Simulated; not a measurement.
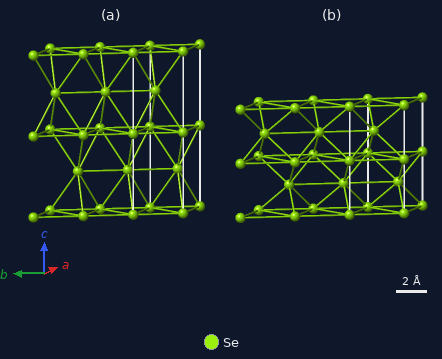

The structure of solid Se (built on the dhcp_194 type) (coarse preliminary run) before (left) and after (right) a relaxation, at one scale.

Style: ball-and-stick. Shown: the cell of the calculation, repeated 1 × 3 × 1 with one cell outlined, from a free direction.

Case: dhcp type (P6_3/mmc, No. 194).

Theory: DFT PBE, scalar-relativistic, plane waves, PAW.

Input file:
```yaml
crystal:
  lattice:
    - [3.4317913982, 0.0, 0.0]
    - [-1.7158956991, 2.9720185313, 0.0]
    - [0.0, 0.0, 11.0682046017]
  atoms:
    - { symbol: Se, position: [0.0, 0.0, 0.0] }
    - { symbol: Se, position: [0.0, 0.0, 0.5] }
    - { symbol: Se, position: [0.3333333333, 0.6666666667, 0.75] }
    - { symbol: Se, position: [0.6666666667, 0.3333333333, 0.25] }
basis:
  ecutwfc: 420
kpoints:
  mp_grid: { grid: [6, 6, 2] }
hamiltonian:
  xc: pbe
scf:
  occupations: { method: gaussian, width: 0.1 }
  lower_state_search: "off"
output:
  forces: true
  stress: true
  eigenvalues: true
relax:
  adjacent_minimum: "off"
  f_tol: 0.04
  max_steps: 70
  cell: { stress_tol: 0.4 }
```

Summarise the run.

The atoms keep their places relative to the cell (all moves are under 0.005 Å). The drawn cell changes as follows: a = b 3.432 → 3.753 Å (+9.4 %), c 11.068 → 7.395 Å (−33.2 %); the volume changes by −20.1 %. Among the contacts that change: Se1–Se3 3.403 → 2.848 Å, Se1–Se1 3.432 → 3.753 Å. The space group stays P6_3/mmc (No. 194). Over 8 accepted moves (9 points after the start) the energy falls by 810 meV per atom. All forces vanish by symmetry, so only the cell relaxes. The pressure goes from −10.15 to −0.01 GPa. The SCF was repeated once at an unchanged geometry on a basis and grid sized afresh for the cell, which shifted the energy by 0.1 meV per atom at most. The run took about 40 core-seconds on a shared host.
